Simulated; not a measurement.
# Single-point calculation, with input and output: BeTlH3

- system: BeTlH3 (Pm-3m, 5 atoms in the cell)
- method: DFT, r2SCAN+rVV10, plane waves, PAW, no spin polarisation

The structure was built on a prototype by a generator; it need not be a known phase. The geometry comes from this level: r2scan-rvv10. Figures and captions count atoms from 1; the log counts them from 0 in places.

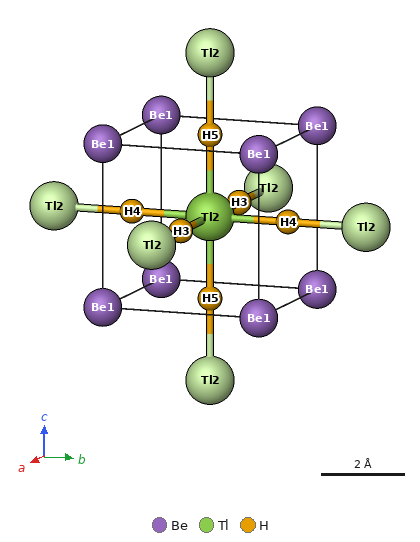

Fig. 1: The input geometry (ball-and-stick view of the cell of the calculation, seen slightly off an axis; neighbours outside the cell are drawn fainter; atoms are numbered from 1 in the order of the input). An atom can appear more than once, as a periodic image.

**Key numbers**

- outcome: converged
- space group (tolerance 0.01 Å): Pm-3m (221)
- electrons treated: 18
- free energy: −11590.6030 eV
- Fermi energy: 4.578 eV
- band gap: none (metallic)
- pressure: −0.37 GPa
- largest force (length of the vector): under 0.001 eV/Å
- hardware: 2 threads of Arm Neoverse V2, 24 GiB of memory available, shared host
- wall time: 5 s (CPU time 9.8 s)
- peak memory: 0.56 GiB

**Remarks**

Spin–orbit coupling is left out, which matters for Tl.

**Input file**
```yaml
crystal:
  lattice:
    - [4.0382665489, 0.0, 0.0]
    - [0.0, 4.0382665489, 0.0]
    - [0.0, 0.0, 4.0382665489]
  atoms:
    - { symbol: Be, position: [0.0, 0.0, 0.0] }
    - { symbol: Tl, position: [0.5, 0.5, 0.5] }
    - { symbol: H, position: [0.0, 0.5, 0.5] }
    - { symbol: H, position: [0.5, 0.0, 0.5] }
    - { symbol: H, position: [0.5, 0.5, 0.0] }
kpoints:
  mp_grid: { grid: [8, 8, 8] }
  band_path:
    path: [[0.0, 0.0, 0.0], [0.0, 0.5, 0.0], [0.5, 0.5, 0.0], [0.5, 0.5, 0.5]]
    npoints: 1
hamiltonian:
  xc: r2scan
  dispersion: rvv10
scf:
  occupations: { method: fermi_dirac, width: 0.03 }
  n_extra_bands: 5
output:
  forces: true
  stress: true
  eigenvalues: true
  write_density: true
  write_potential: true
  elf: true
  volumetric_format: npy
```

Launch command:
```bash
dft run input.yaml --threads 2 --pin off --max-ram 2211MiB --backend cpu --events-out ev --progress --plain --runs-dir out
```

**What the program printed**
```
scf.n_extra_bands = 5 over 9 filled bands (N_el = 18.0): the run solves 14 bands
Engine: dft, aarch64-unknown-linux-gnu
Pseudopotentials: kind: paw
Pseudopotential: Be, paw, valence charge 2, recommended cutoff 500 eV (meta_gga), Be.paw
Pseudopotential: Tl, paw, valence charge 13, recommended cutoff 500 eV (meta_gga), Tl.paw
Pseudopotential: H, paw, valence charge 1, recommended cutoff 500 eV (meta_gga), H.paw
Functional definition: r2SCAN+rVV10
  parameter k0 = 0.174
  parameter k1 = 0.065
  parameter a1 = 4.9479
  exchange = r2scan_x(k0 = k0, k1 = k1, a1 = a1)
  correlation = r2scan_c + rvv10(11.95, 0.0093)
Crystal: 5 atoms, lattice volume = 65.854 Å³
Basis set: ecut = 500 eV, 1743 PW (Γ), exchange–correlation on 144×144×144 points (64 copies of the dense FFT grid, shifted against one another)
Bands: 14, of which v1, the nominal top of the filled ones, is band 9 counted from 1 (8 counted from 0)
Symmetry: 48 space group operations
Space group: Pm-3m (ITA 221), of the structure as read, at distance tolerance 4.0e-5 Å
k-points: 35 of 512
Non-local potential: Be, projectors of the file, l = 0: 2, l = 1: 2, l = 2: 1
Non-local potential: Tl, projectors of the file, l = 0: 2, l = 1: 2, l = 2: 2, l = 3: 1
Non-local potential: H, projectors of the file, l = 0: 2, l = 1: 1
PAW form: soft (Blöchl's): semilocal exchange-correlation on the pseudo side does not see the compensation charge
rVV10 density: all electrons in the spheres
PAW frozen core: Be, regenerated for the run's functional (the file was generated under x = pbe(κ = 0.804, μ = 0.2195149727645171), c = pbe(β = 0.06672455060314922))
PAW frozen core: Tl, regenerated for the run's functional (the file was generated under x = pbe(κ = 0.804, μ = 0.2195149727645171), c = pbe(β = 0.06672455060314922))
PAW one-centre angular grid: Be, 302 points (default); XC on 255 of its mesh's 2635 points in the sphere
PAW one-centre angular grid: Tl, 590 points (default); XC on 160 Gauss nodes
PAW one-centre angular grid: H, 302 points (default); XC on 160 Gauss nodes
Initial density: superposition of atomic densities (neutral atoms: chi_scale 0, normalization atom), corrected by the library's trained network
Initial wavefunctions: pseudopotential atomic-orbital guess
Functional: x = r2scan, c = r2scan + rvv10(b = 11.95, C = 0.0093); τ floored in thin density (d = 2e-4 eV/Å³)
SCF iter   1: F=—  HF=-11590.593388 eV  |F-HF|=—  |Δ(HF+E_count)|=         —  Δρ=7.00e-3  dr2=2.10e-2  dr2_τ=1.95e-2  ethr=1.77e-3  ⟨swp⟩=6.1  Hψ=3112  notcnv=0
preconditioner: auto → none  [metal: Δε(μ)=0.014 eV  Ē_g=12.252 eV  σ=0.030 eV  W_gap=0.11  n_scr=6 (ndim 8)  ℏωp=19.4 eV  f_vac=0.000  D(μ)=1.84/eV (n_scr^D=18)  sad-step TF]
SCF iter   2: F=—  HF=-11590.602215 eV  |F-HF|=—  |Δ(HF+E_count)|=   8.83e-3  Δρ=3.80e-3  dr2=6.76e-3  dr2_τ=2.52e-4  ethr=1.17e-4  ⟨swp⟩=3.0  Hψ=1235  notcnv=0  defer=25
SCF iter   3: F=—  HF=-11590.603259 eV  |F-HF|=—  |Δ(HF+E_count)|=   1.04e-3  Δρ=1.05e-3  dr2=8.18e-4  dr2_τ=6.87e-5  ethr=3.75e-5  ⟨swp⟩=2.0  Hψ=755  notcnv=0  defer=25
SCF iter   4: F=—  HF=-11590.603017 eV  |F-HF|=—  |Δ(HF+E_count)|=   2.42e-4  Δρ=3.39e-4  dr2=3.63e-5  dr2_τ=2.68e-6  ethr=4.55e-6  ⟨swp⟩=2.1  Hψ=756  notcnv=0  defer=25
SCF iter   5: F=—  HF=-11590.603048 eV  |F-HF|=—  |Δ(HF+E_count)|=   3.14e-5  Δρ=1.25e-4  dr2=1.14e-5  dr2_τ=1.06e-7  ethr=2.02e-7  ⟨swp⟩=2.9  Hψ=771  notcnv=0  defer=25
SCF iter   6: F=—  HF=-11590.603048 eV  |F-HF|=—  |Δ(HF+E_count)|=   1.77e-8  Δρ=3.51e-5  dr2=9.76e-7  dr2_τ=5.00e-9  ethr=6.33e-8  ⟨swp⟩=2.0  Hψ=539  notcnv=0  defer=25
SCF iter   7: F=—  HF=-11590.603049 eV  |F-HF|=—  |Δ(HF+E_count)|=   1.67e-7  Δρ=1.61e-5  dr2=1.61e-7  dr2_τ=9.69e-10  ethr=5.42e-9  ⟨swp⟩=2.1  Hψ=581  notcnv=0  defer=25
SCF iter   8: F=-11590.603049 eV  HF=-11590.603049 eV  |F-HF|=6.37e-11  |Δ(HF+E_count)|=   2.39e-8  Δρ=5.29e-7  dr2=1.51e-10  dr2_τ=9.83e-12  ethr=5.56e-10  ⟨swp⟩=10.8  Hψ=2946  notcnv=0
SCF 1 converged in 8 iterations: F = -11590.603049 eV  dr2 = 1.51e-10
  greatest PAW one-centre occupation: 0.959 electrons in one spin orbital (limit 2), on the Tl atom at site 1 (counted from 0), in its partial waves of l = 2
```

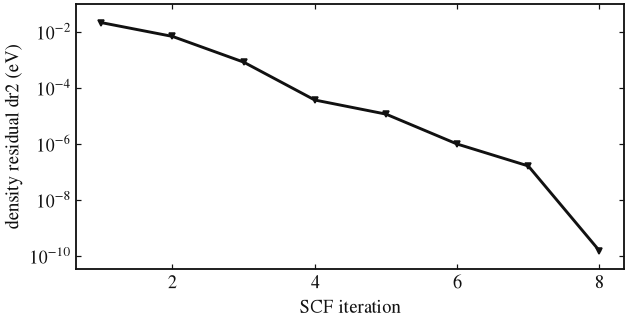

Fig. 2: Convergence of the self-consistent field: density residual dr2 against the SCF iteration. The residual falls at every step.

```
NSCF: frozen V_eff on 4 k-points
SCF converged after 8 iterations
Free energy (F): -11590.603049 eV
Harris-Foulkes:  -11590.603049 eV  (|F-HF|=6.37e-11)
Internal energy: -11590.597801 eV  (E = F + TS)
E sigma→0 (E₀):  -11590.600425 eV
Entropy (-TS):   -0.005247 eV (-1.049 meV/atom)
Fermi energy:    4.578491 eV
--- Per-component energies (eV) ---
  E_band       = -68.596111
  E_kinetic    = 386.677052
  E_local      = -1292.674542  (includes V_loc(G=0)·N_el)
  E_nonlocal   = 327.567983
  E_hartree    = 496.208577
  E_xc         = -253.779648
  E_vxc        = -206.747048  (∫ρ·V_xc dr)
  E_paw        = -10258.924490  (= ΣΔE_a)
  E_vpaw       = -290.062979  (= ΣTr[D̂ρ^β])
  E_aug_tail   = -0.000666  (compensation charges beyond the density's cutoff)
  E_vtau       = 14.227122  (kinetic-family band-sum trace: ∫τ·v_τ [+ j·A + Jᵃ·Aᵃ] dr)
  E_ewald      = -996.699802
  E_core_change = 1.027734  (= ΣΔE_core)
  E_smearing   = -0.005247  (= −TS)
  E_closure    = -0.000000  (closes the sum)
  Σ components = -11590.603049   (vs F -11590.603049, Δ=0.00e0)
--- Forces (eV/Å), atoms counted from 1 ---
  atom   1  Be     0.00000000     0.00000000    -0.00000000
  atom   2  Tl     0.00000000    -0.00000000    -0.00000000
  atom   3  H      0.00000000     0.00000000    -0.00000000
  atom   4  H      0.00000000    -0.00000000    -0.00000000
  atom   5  H      0.00000000     0.00000000    -0.00000000
  max |Σ_I F_I| component: 1.79e-28 eV/Å
--- Stress (GPa, compression-positive) ---
       -0.367115       0.000000       0.000000
        0.000000      -0.367115       0.000000
       -0.000000       0.000000      -0.367115
  P = ⅓ Tr σ = -0.3671 GPa (-3.671 kbar)
--- Band table (eV; the first three rows and the last of 35) ---
  k-point 0: bands = ["-7.8065", "-7.8065", "-7.0196", "-7.0196", "-7.0196", "-5.6739", "4.3661", "4.3661", "4.5618", "6.0843", "6.0843", "6.0843", "12.1691", "12.1691"]
  k-point 1: bands = ["-7.8045", "-7.7531", "-7.0283", "-7.0283", "-7.0190", "-5.5395", "2.9361", "4.4047", "4.5607", "6.2483", "6.2483", "7.4553", "11.0988", "11.8267"]
  k-point 2: bands = ["-7.7997", "-7.6313", "-7.0492", "-7.0492", "-7.0174", "-5.1260", "0.9960", "4.5026", "4.7043", "6.7301", "6.7301", "8.5111", "10.3831", "10.8962"]
  k-point 34: bands = ["-7.1487", "-7.1487", "-7.1487", "-7.1061", "-7.1061", "-0.1297", "0.0203", "0.0203", "0.0203", "4.2886", "5.7932", "5.7932", "5.7932", "16.9241"]
```

**File bands.tsv**
```
# k_distance	band_0	band_1	band_2	band_3	band_4	band_5	band_6	band_7	band_8	band_9	band_10	band_11	band_12	band_13
# fermi_ev = 4.578491
# lock_threshold_ev = 1e-6
# [0, 0, 0] at k_distance = 0.000000
# [0, 0.5, 0] at k_distance = 0.777956
# [0.5, 0.5, 0] at k_distance = 1.555911
# [0.5, 0.5, 0.5] at k_distance = 2.333867
# levels_relative_to = fermi_ev
# free_energy_ev = -11590.603049
# largest_residual_norms_ev = 2.361e-4 2.426e-4 3.198e-4 2.637e-4 3.379e-4 4.679e-4 4.694e-4 1.457e-3 1.141e-3 6.936e-4 8.110e-4 1.362e-3 1.159e-3 1.287e-3
0.000000	-12.384964	-12.384964	-11.598120	-11.598120	-11.598120	-10.252372	-0.212424	-0.212424	-0.016721	1.505816	1.505816	1.505816	7.590610	7.590610
0.777956	-12.371435	-12.055491	-11.656930	-11.656930	-11.593564	-8.599086	-6.026155	0.076392	0.426940	3.128665	3.863153	3.863153	4.012313	4.012313
1.555911	-12.226936	-11.743149	-11.687580	-11.648322	-11.648322	-6.930264	-5.182588	-5.182588	-1.432278	3.090530	3.346701	3.346701	4.372522	5.349863
2.333867	-11.727216	-11.727216	-11.727216	-11.684548	-11.684548	-4.708215	-4.558191	-4.558191	-4.558191	-0.289851	1.214753	1.214753	1.214753	12.345619
```

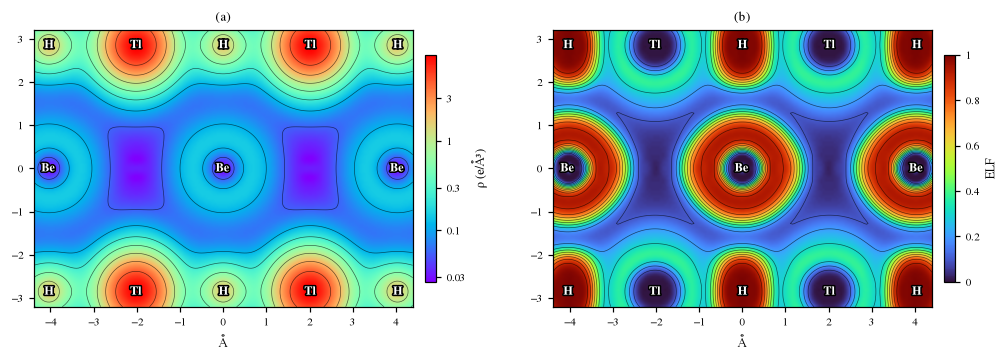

Fig. 3: (a) valence electron density; (b) electron localisation function on the (011) plane of the conventional cell. Tl–H (2.02 Å): ρ is about 0.7 e/Å³ halfway, with its minimum of 0.42 e/Å³ about 1.3 Å from Tl; the ELF climbs to about 1 towards the hydrogen, as it does in any bond to H. Away from the nuclei the density in this plane falls to 0.03 e/Å³ at its lowest. In a PAW calculation such maps are meaningful between the atoms, not at the nuclei.

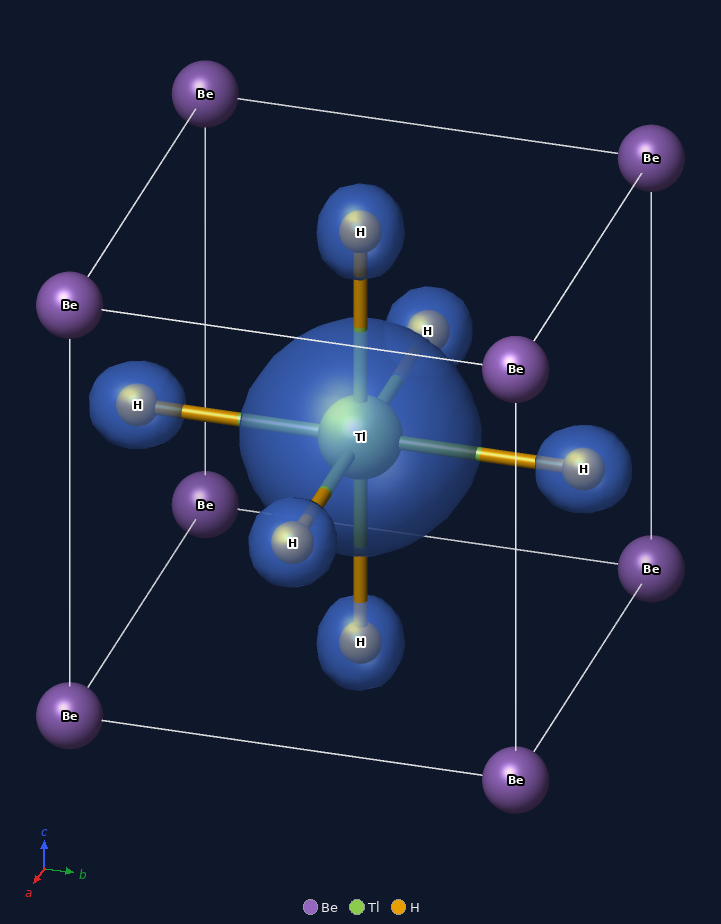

Fig. 4: Isosurface of the valence pseudo-density at 0.6 e/Å³ (blue), seen at an oblique angle. Sticks mark near contacts. The outline is the cell set on symmetry axes. At this value the density breaks into separate islands; it holds about 55 % of the electrons treated as valence (semicore included). It is pinched off along the Tl–H (2.02 Å) and Be–H (2.86 Å) contacts. On the grid the lowest density along these lines, outside the cores, is 0.42 e/Å³ (Tl–H, 2.02 Å) and 0.07 e/Å³ (Be–H, 2.86 Å).
